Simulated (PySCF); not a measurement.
**C$_{4}$H$_{12}$OSi$_{2}$: density, localisation and related maps**

```yaml
atoms:
  - { symbol: C, position_ang: [2.8823, 0.0797, -0.3005] }
  - { symbol: C, position_ang: [1.8317, 0.1224, 0.8011] }
  - { symbol: Si, position_ang: [0.2037, -0.6729, 0.2564] }
  - { symbol: C, position_ang: [-0.7367, 0.2497, -1.1258] }
  - { symbol: C, position_ang: [-2.2341, 0.1440, -0.7984] }
  - { symbol: Si, position_ang: [-2.4059, 0.0386, 1.0986] }
  - { symbol: O, position_ang: [-0.9089, -0.5183, 1.4556] }
  - { symbol: H, position_ang: [2.5406, 0.6228, -1.1784] }
  - { symbol: H, position_ang: [3.0790, -0.9476, -0.5974] }
  - { symbol: H, position_ang: [3.8191, 0.5234, 0.0329] }
  - { symbol: H, position_ang: [1.6725, 1.1573, 1.1082] }
  - { symbol: H, position_ang: [2.2125, -0.4038, 1.6765] }
  - { symbol: H, position_ang: [0.3333, -2.1107, -0.0032] }
  - { symbol: H, position_ang: [-0.4452, 1.3026, -1.1229] }
  - { symbol: H, position_ang: [-0.5348, -0.1228, -2.1298] }
  - { symbol: H, position_ang: [-2.7910, 0.9631, -1.2533] }
  - { symbol: H, position_ang: [-2.6280, -0.7754, -1.2360] }
  - { symbol: H, position_ang: [-2.5511, 1.3334, 1.7577] }
  - { symbol: H, position_ang: [-3.3489, -0.9762, 1.5513] }
```

Geometry: GFN2-xTB.

The calculation used PBE0/pcSseg-1, SCF density, gas phase, non-relativistic (PySCF).

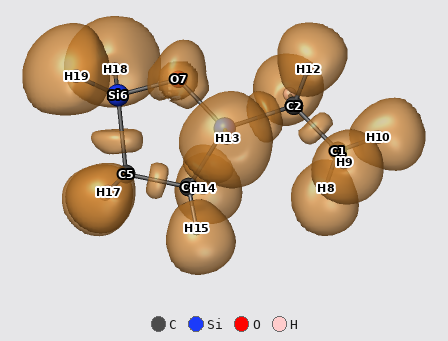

Figure 1. Isosurface of the electron localisation function at 0.8 (orange), seen across its widest extent. Only the valence region is drawn (cores and ρ < 0.01 e/Å³ removed).

Identify the bonds, lone pairs and shells in this picture.

The surface consists of two regions between bonded C–C atoms (shared pairs), three regions between bonded C–Si atoms (shared pairs), twelve regions around hydrogen nuclei and one region wrapped around O (its lone pairs, merged into a ring or cap). Along the contacts the grid gives the following. C–C (1.52 Å): the ELF peaks at about 0.95 between the atoms (a covalent bond). Si–O (1.64 Å): the ELF peaks at about 0.85 between the atoms: a polar covalent bond.

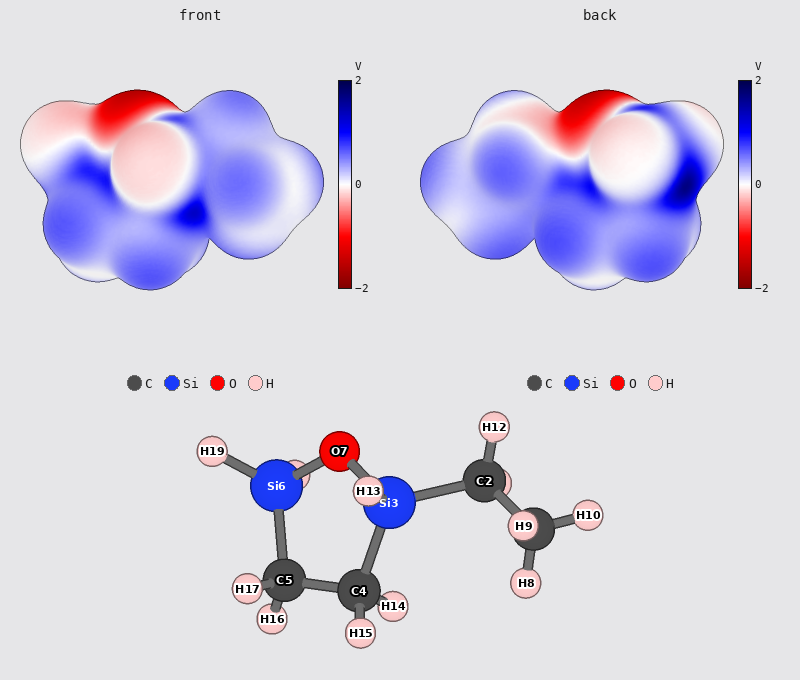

Figure 2. The electrostatic potential painted on the density surface at 0.002 e/bohr³, seen from the front and from behind; the colour scale runs from red (negative) to blue (positive). The bare structure is drawn below in the same view.

Which sites attract a positive test charge, and which a negative one?

A positive charge is drawn to the negative regions and a negative charge to the positive ones. The most negative region (about −1.5 V) lies over O7, the most positive (about +1.5 V) over Si6. O7 is a likely acceptor of a hydrogen bond.

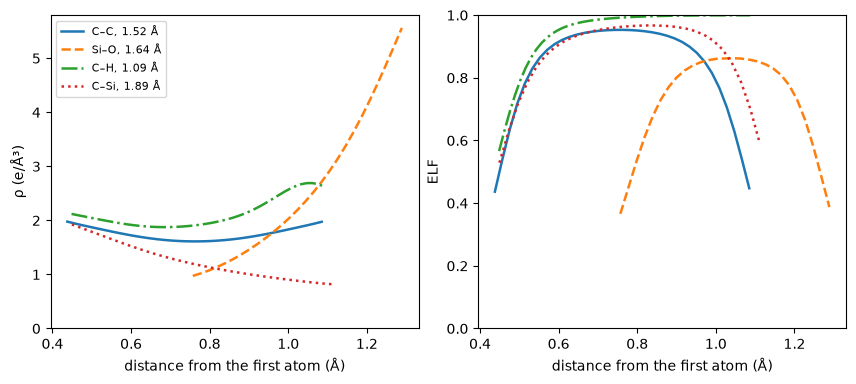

Figure 3. Total electron density and ELF along straight lines between neighbouring atoms. The curves leave out the atomic cores.

Compare the contacts.

C–C (1.52 Å): the density is about 1.6 e/Å³ at the midpoint; the ELF peaks at about 0.95 between the atoms (localised, covalent bonding).
Si–O (1.64 Å): the density is about 1.1 e/Å³ at the midpoint; the ELF peaks at about 0.85 between the atoms; a polar covalent bond.
C–H (1.09 Å): ρ at the midpoint is about 2 e/Å³; the ELF climbs to about 1 towards the hydrogen, as it does in any bond to H: a covalent bond by its length.
C–Si (1.89 Å): the density is about 0.96 e/Å³ at the midpoint; the ELF peaks at about 0.95 between the atoms, as expected for localised, covalent bonding.

Timing: the PBE0/pcSseg-1 NMR shielding run behind this (19 atoms in its input) needed 70 s (wall time) on one thread of Arm Neoverse N1, with a peak memory of 0.86 GiB. The host was shared, so the time is rough.
